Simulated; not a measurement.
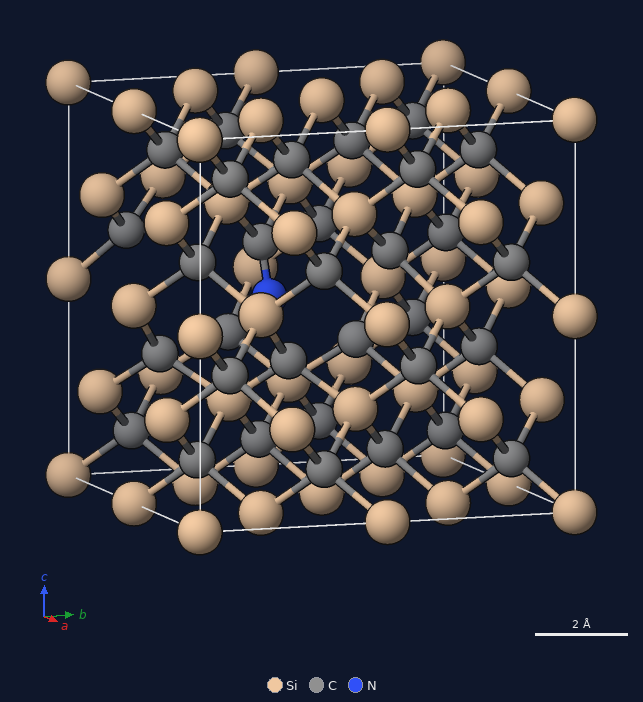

Figure 1. The structure (ball-and-stick view of the cell of the calculation, seen slightly off an axis). An atom can appear more than once, as a periodic image. Near neighbours in the periodic cell (some may lie outside the picture): Si has 4 C at 1.81 to 1.95 Å; C has 4 Si at 1.86 to 1.93 Å; C has 3 Si at 1.81 to 1.85 Å; C has 1 N at 1.22 Å and 2 Si at 1.95 Å; N has 1 C at 1.22 Å.

# Single-point calculation of Si$_{30}$C$_{32}$N (charge +1) (part 1 of 2)

The run: single-point calculation of Si$_{30}$C$_{32}$N (defect cell, 63 atoms in the cell, total charge +1). Method and program: DFT, HSE06, PAW, plane waves (unnamed code).

## What the program printed
```
Pseudopotentials: kind: paw
Functional definition: HSE06
  parameter a = 0.25
  parameter omega = 0.11/bohr
  exchange = pbe_x - a*pbe_x_sr(omega) + a*exact_x_sr(omega)
  correlation = pbe_c
Crystal: 63 atoms, lattice volume = 661.620 Å³
Basis set: ecut = 420 eV, 13037 PW (Γ), exchange–correlation on 120×120×120 points (8 copies of the dense FFT grid, shifted against one another)
Bands: 189, of which v1, the nominal top of the filled ones, is band 126 counted from 1 (125 counted from 0)
Symmetry: 1 space group operations
k-points: 1
Non-local potential: Si, projectors of the file, l = 0: 2, l = 1: 2, l = 2: 2
Non-local potential: C, projectors of the file, l = 0: 2, l = 1: 2, l = 2: 1
Non-local potential: N, projectors of the file, l = 0: 2, l = 1: 2, l = 2: 1
PAW form: soft (Blöchl's): semilocal exchange-correlation on the pseudo side does not see the compensation charge
PAW frozen core: Si, regenerated for the run's functional, and the local potential with it (the file was generated under x = pbe(κ = 0.804, μ = 0.2195149727645171), c = pbe(β = 0.06672455060314922))
PAW frozen core: C, regenerated for the run's functional, and the local potential with it (the file was generated under x = pbe(κ = 0.804, μ = 0.2195149727645171), c = pbe(β = 0.06672455060314922))
PAW frozen core: N, regenerated for the run's functional, and the local potential with it (the file was generated under x = pbe(κ = 0.804, μ = 0.2195149727645171), c = pbe(β = 0.06672455060314922))
PAW one-centre angular grid: Si, 110 points (default); XC on 64 Gauss nodes
PAW one-centre angular grid: C, 110 points (default); XC on 64 Gauss nodes
PAW one-centre angular grid: N, 110 points (default); XC on 64 Gauss nodes
Initial density: superposition of atomic densities (neutral atoms scaled as one to the charged cell's electrons: chi_scale 0, normalization atom), corrected by the library's trained network
Initial wavefunctions: pseudopotential atomic-orbital guess
Functional: x = pbe(κ = 0.804, μ = 0.2195149727645171), c = pbe(β = 0.06672455060314922), warm-up for x = pbe(κ = 0.804, μ = 0.2195149727645171) + 0.25 (exact − pbe) at short range (hse, ω = 0.20786987370883472 Å⁻¹), c = pbe(β = 0.06672455060314922); HSE06 as pw.x's `hse` composes it (authors' and Libxc's form: `xc: wpbeh`)
SCF iter   1: F=—  HF=-27497.178715 eV  |F-HF|=—  |Δ(HF+E_count)|=         —  Δρ=1.63e-2  dr2=4.45e0  ethr=1.77e-3  ⟨swp⟩=13.0  Hψ=1074  notcnv=0
preconditioner: auto → none  [insulator: Δε(μ)=0.197 eV  Ē_g=11.750 eV  σ=0.010 eV  W_gap=1.00  n_scr=146 (ndim 8)  ℏωp=22.9 eV  f_vac=0.000  D(μ)=0.02/eV (n_scr^D=0)]
SCF iter   2: F=—  HF=-27496.565281 eV  |F-HF|=—  |Δ(HF+E_count)|=   6.13e-1  Δρ=1.24e-2  dr2=2.10e0  ethr=1.77e-3  ⟨swp⟩=8.0  Hψ=496  notcnv=0
SCF iter   3: F=—  HF=-27496.429293 eV  |F-HF|=—  |Δ(HF+E_count)|=   1.36e-1  Δρ=8.29e-3  dr2=9.28e-1  ethr=8.34e-4  ⟨swp⟩=3.0  Hψ=381  notcnv=0
iter 4 solved again at ethr=3.32e-5 eV; its pass at ethr=3.68e-4 eV (dr2=8.36e-2 eV) is discarded
SCF iter   4: F=—  HF=-27496.389401 eV  |F-HF|=—  |Δ(HF+E_count)|=   3.99e-2  Δρ=2.74e-3  dr2=8.64e-2  ethr=3.32e-5  ⟨swp⟩=10.0  Hψ=859  notcnv=0  defer=3
SCF iter   5: F=—  HF=-27496.383601 eV  |F-HF|=—  |Δ(HF+E_count)|=   5.80e-3  Δρ=1.76e-3  dr2=3.23e-2  ethr=3.32e-5  ⟨swp⟩=3.0  Hψ=383  notcnv=0
SCF iter   6: F=—  HF=-27496.382814 eV  |F-HF|=—  |Δ(HF+E_count)|=   7.87e-4  Δρ=4.74e-4  dr2=1.59e-3  ethr=1.28e-5  ⟨swp⟩=5.0  Hψ=382  notcnv=0
SCF iter   7: F=—  HF=-27496.382816 eV  |F-HF|=—  |Δ(HF+E_count)|=   1.64e-6  Δρ=3.73e-4  dr2=1.61e-3  ethr=6.30e-7  ⟨swp⟩=8.0  Hψ=450  notcnv=0
SCF iter   8: F=—  HF=-27496.382801 eV  |F-HF|=—  |Δ(HF+E_count)|=   1.44e-5  Δρ=2.48e-4  dr2=8.69e-4  ethr=6.30e-7  ⟨swp⟩=3.0  Hψ=318  notcnv=0
SCF iter   9: F=—  HF=-27496.382781 eV  |F-HF|=—  |Δ(HF+E_count)|=   2.01e-5  Δρ=5.88e-5  dr2=5.24e-5  ethr=3.45e-7  ⟨swp⟩=2.0  Hψ=316  notcnv=0
SCF iter  10: F=—  HF=-27496.382780 eV  |F-HF|=—  |Δ(HF+E_count)|=   1.04e-6  Δρ=4.06e-5  dr2=2.78e-5  ethr=2.08e-8  ⟨swp⟩=2.0  Hψ=316  notcnv=0
SCF iter  11: F=—  HF=-27496.382780 eV  |F-HF|=—  |Δ(HF+E_count)|=   3.95e-7  Δρ=1.06e-5  dr2=1.59e-6  ethr=1.10e-8  ⟨swp⟩=2.0  Hψ=316  notcnv=0
SCF iter  12: F=—  HF=-27496.382780 eV  |F-HF|=—  |Δ(HF+E_count)|=   8.89e-8  Δρ=5.16e-6  dr2=3.10e-7  ethr=6.31e-10  ⟨swp⟩=4.0  Hψ=363  notcnv=0
SCF iter  13: F=—  HF=-27496.382780 eV  |F-HF|=—  |Δ(HF+E_count)|=   1.79e-8  Δρ=2.74e-6  dr2=8.47e-8  ethr=1.23e-10  ⟨swp⟩=2.0  Hψ=316  notcnv=0
SCF iter  14: F=—  HF=-27496.382780 eV  |F-HF|=—  |Δ(HF+E_count)|=   1.91e-9  Δρ=8.22e-7  dr2=6.07e-9  ethr=3.36e-11  ⟨swp⟩=2.0  Hψ=316  notcnv=0
SCF iter  15: F=—  HF=-27496.382780 eV  |F-HF|=—  |Δ(HF+E_count)|=  1.31e-10  Δρ=3.60e-7  dr2=1.21e-9  ethr=2.41e-12  ⟨swp⟩=4.0  Hψ=344  notcnv=0
SCF iter  16: F=-27496.382780 eV  HF=-27496.382780 eV  |F-HF|=3.42e-10  |Δ(HF+E_count)|=    0.00e0  Δρ=1.83e-7  dr2=4.09e-10  ethr=1.21e-12 (applied; sched 1.00e-12)  ⟨swp⟩=2.0  Hψ=316  notcnv=0
SCF 1 converged in 16 iterations: F = -27496.382780 eV  dr2 = 4.09e-10
  greatest PAW one-centre occupation: 0.844 electrons in one spin orbital (limit 2), on the N atom at site 62 (counted from 0), in its partial waves of l = 0
Initial density: handed on by an earlier stage of this run
Initial wavefunctions: those handed on with the density
Functional: x = pbe(κ = 0.804, μ = 0.2195149727645171) + 0.25 (exact − pbe) at short range (hse, ω = 0.20786987370883472 Å⁻¹), c = pbe(β = 0.06672455060314922); HSE06 as pw.x's `hse` composes it (authors' and Libxc's form: `xc: wpbeh`)
Exchange kernel: α = 0.2500, screened, ω = 0.2079 Å⁻¹, Wigner–Seitz truncation, v(0) = 831.1619 eV·Å³, q-mesh 1×1×1, nearest image of the exchange supercell L = 8.71 Å, pair-density grid 45×45×45, without the augmentation charges, whose exchange is taken in its separable form (sized by the pseudopotential files, 60×60×60 at the most)
Frozen-core exchange: fock
iter 1 solved again at ethr=1.90e-4 eV; its pass at ethr=1.00e-1 eV (dr2=4.78e-1 eV) is discarded
preconditioner: auto → none  [insulator: Δε(μ)=0.151 eV  Ē_g=13.498 eV  σ=0.010 eV  W_gap=1.00  n_scr=146 (ndim 8)  ℏωp=22.9 eV  f_vac=0.000  D(μ)=0.21/eV (n_scr^D=0)]
hybrid outer 1: dexx = +1.632e-1 eV, tail = 6.05e-1 eV
preconditioner: auto → none  [insulator: Δε(μ)=0.296 eV  Ē_g=13.512 eV  σ=0.010 eV  W_gap=1.00  n_scr=146 (ndim 8)  ℏωp=22.9 eV  f_vac=0.000  D(μ)=0.00/eV (n_scr^D=0)]
hybrid outer 2: dexx = +1.363e-2 eV, tail = 6.77e-3 eV, Δε = 1.16e-1 eV (about 2.32e-2 eV left of the loop's levels), ΔF = 3.78e-1 eV/Å (tail 3.05e-1)
preconditioner: auto → none  [insulator: Δε(μ)=0.344 eV  Ē_g=13.512 eV  σ=0.010 eV  W_gap=1.00  n_scr=146 (ndim 8)  ℏωp=22.9 eV  f_vac=0.000  D(μ)=0.00/eV (n_scr^D=0)]
Mixer restart at iter 10: flushing history
SCF iter  17: F=—  HF=-27513.207902 eV  |F-HF|=—  |Δ(HF+E_count)|=   4.98e-8  Δρ=1.86e-6  dr2=6.79e-8  ethr=3.17e-11  ⟨swp⟩=8.0  Hψ=516  notcnv=0
SCF iter  18: F=—  HF=-27513.207902 eV  |F-HF|=—  |Δ(HF+E_count)|=   2.90e-8  Δρ=1.33e-6  dr2=2.71e-8  ethr=1.58e-11  ⟨swp⟩=5.0  Hψ=380  notcnv=0  defer=13
SCF iter  19: F=—  HF=-27513.207902 eV  |F-HF|=—  |Δ(HF+E_count)|=   1.45e-8  Δρ=7.38e-7  dr2=4.47e-9  ethr=6.09e-12  ⟨swp⟩=8.0  Hψ=464  notcnv=0
SCF iter  20: F=—  HF=-27513.207902 eV  |F-HF|=—  |Δ(HF+E_count)|=  5.09e-11  Δρ=4.31e-7  dr2=2.25e-9  ethr=1.47e-12 (applied; sched 1.46e-12)  ⟨swp⟩=9.0  Hψ=369  notcnv=0
SCF iter  21: F=—  HF=-27513.207902 eV  |F-HF|=—  |Δ(HF+E_count)|=  4.69e-10  Δρ=2.34e-7  dr2=1.02e-9  ethr=1.25e-12 (applied; sched 1.00e-12)  ⟨swp⟩=2.0  Hψ=315  notcnv=0
SCF iter  22: F=—  HF=-27513.207902 eV  |F-HF|=—  |Δ(HF+E_count)|=  4.22e-10  Δρ=1.58e-7  dr2=5.11e-10  ethr=1.28e-12 (applied; sched 1.00e-12)  ⟨swp⟩=6.0  Hψ=321  notcnv=0
SCF iter  23: F=—  HF=-27513.207902 eV  |F-HF|=—  |Δ(HF+E_count)|=  2.11e-10  Δρ=1.77e-7  dr2=6.86e-10  ethr=1.27e-12 (applied; sched 1.00e-12)  ⟨swp⟩=5.0  Hψ=319  notcnv=0
SCF iter  24: F=-27513.207902 eV  HF=-27513.207902 eV  |F-HF|=7.64e-11  |Δ(HF+E_count)|=  1.09e-11  Δρ=7.10e-8  dr2=1.46e-10  ethr=1.27e-12 (applied; sched 1.00e-12)  ⟨swp⟩=6.0  Hψ=320  notcnv=0
SCF 4 converged in 24 iterations: F = -27513.207902 eV  dr2 = 1.46e-10
  Residual-converged pass: ⟨swp⟩=3.0  Hψ=361  notcnv=0  max |occ|·‖R‖ = 1.8e-7 eV (tolerance 2.7e-7 eV)  dr2=1.49e-10  dr2_onsite=4.87e-13  max |Δocc| = 0.0e0
  greatest PAW one-centre occupation: 0.841 electrons in one spin orbital (limit 2), on the N atom at site 62 (counted from 0), in its partial waves of l = 0
hybrid outer 3: dexx = +1.548e-3 eV, tail = 8.75e-8 eV, Δε = 4.99e-2 eV (about 2.36e-4 eV left of the loop's levels), ΔF = 2.23e-1 eV/Å (tail 3.46e-3)
SCF iter   1: F=—  HF=-27513.207901 eV  |F-HF|=—  |Δ(HF+E_count)|=         —  Δρ=1.21e-6  dr2=1.12e-8  ethr=1.74e-10  ⟨swp⟩=11.0  Hψ=563  notcnv=0
preconditioner: auto → none  [insulator: Δε(μ)=0.352 eV  Ē_g=13.512 eV  σ=0.010 eV  W_gap=1.00  n_scr=146 (ndim 8)  ℏωp=22.9 eV  f_vac=0.000  D(μ)=0.00/eV (n_scr^D=0)]
SCF iter   2: F=—  HF=-27513.207901 eV  |F-HF|=—  |Δ(HF+E_count)|=   3.46e-9  Δρ=1.49e-6  dr2=5.32e-8  ethr=3.76e-12  ⟨swp⟩=8.0  Hψ=439  notcnv=0  defer=1
SCF iter   3: F=—  HF=-27513.207901 eV  |F-HF|=—  |Δ(HF+E_count)|=   2.99e-9  Δρ=6.60e-7  dr2=6.76e-9  ethr=3.76e-12  ⟨swp⟩=5.0  Hψ=370  notcnv=0  defer=5
SCF iter   4: F=—  HF=-27513.207901 eV  |F-HF|=—  |Δ(HF+E_count)|=  2.47e-10  Δρ=3.06e-7  dr2=8.76e-10  ethr=2.36e-12  ⟨swp⟩=5.0  Hψ=326  notcnv=0  defer=2
SCF iter   5: F=—  HF=-27513.207901 eV  |F-HF|=—  |Δ(HF+E_count)|=  4.73e-11  Δρ=1.95e-7  dr2=7.29e-10  ethr=1.25e-12 (applied; sched 1.00e-12)  ⟨swp⟩=2.0  Hψ=315  notcnv=0
SCF iter   6: F=-27513.207901 eV  HF=-27513.207901 eV  |F-HF|=1.42e-10  |Δ(HF+E_count)|=  1.09e-11  Δρ=1.07e-7  dr2=2.12e-10  ethr=1.25e-12 (applied; sched 1.00e-12)  ⟨swp⟩=2.0  Hψ=315  notcnv=0
SCF 5 converged in 6 iterations: F = -27513.207901 eV  dr2 = 2.12e-10
  Residual-converged pass: ⟨swp⟩=3.0  Hψ=339  notcnv=0  max |occ|·‖R‖ = 2.1e-7 eV (tolerance 2.7e-7 eV)  dr2=2.14e-10  dr2_onsite=1.16e-12  max |Δocc| = 0.0e0
hybrid outer 4: dexx = +1.999e-9 eV, tail = 4.31e-10 eV, Δε = 7.95e-5 eV (about 8.19e-6 eV left of the loop's levels), ΔF = 1.05e-3 eV/Å (tail 2.72e-4)
WARN: the filled states extend beyond the cell (their overlap across the Brillouin zone is 0.307, against 0 in a metal and nearly 1 for localised states). With one k-point a hybrid's gap, moments and forces can then be wrong. Use a denser k-mesh, or a larger cell for a defect
NSCF: frozen V_eff on 1 k-points
hybrid SCF converged: 4 outer / 54 inner (+16 warm-up), last move |dexx| = 2.00e-9 eV, tail = 4.31e-10 eV
Free energy (F): -27513.207901 eV
Harris-Foulkes:  -27513.207901 eV  (|F-HF|=1.42e-10)
Internal energy: -27513.207901 eV  (E = F + TS)
E sigma→0 (E₀):  -27513.207901 eV
Entropy (-TS):   -0.000000 eV (-0.000 meV/atom)
Fermi energy:    9.182610 eV
--- Per-component energies (eV) ---
  E_band       = 457.144100
  E_kinetic    = 4341.945992
  E_local      = -3740.023795  (includes V_loc(G=0)·N_el)
  E_nonlocal   = 1621.572959
  E_hartree    = 1143.644909
  E_xc         = -2681.748533
  E_vxc        = -2785.688985  (∫ρ·V_xc dr)
  E_exx        = -480.864101  (= α·E_x^exact, valence–valence)
  E_paw        = -18835.298803  (= ΣΔE_a)
  E_vpaw       = -306.224150  (= ΣTr[D̂ρ^β])
  E_aug_tail   = 0.000437  (compensation charges beyond the density's cutoff)
  E_ewald      = -8880.090348
  E_core_change = -2.346621  (= ΣΔE_core)
  E_smearing   = -0.000000  (= −TS)
  E_closure    = -0.000000  (closes the sum)
  E_deformation_potential = 17.491912  (in the stress; not in F)
  Σ components = -27513.207901   (vs F -27513.207901, Δ=-3.64e-12)
```

The HSE06 single point behind this (63 atoms in its input) took 25 s on one NVIDIA H100 GPU, with 4 threads of AMD EPYC 7R13. Command: `dft run in.yaml --threads 4 --pin off --max-ram 61750MiB --runs-dir r --events-out ev --progress --plain --backend cuda --devices 0, --max-vram 37GiB`. The host was shared, so the time is rough. The unnamed code was a development build.
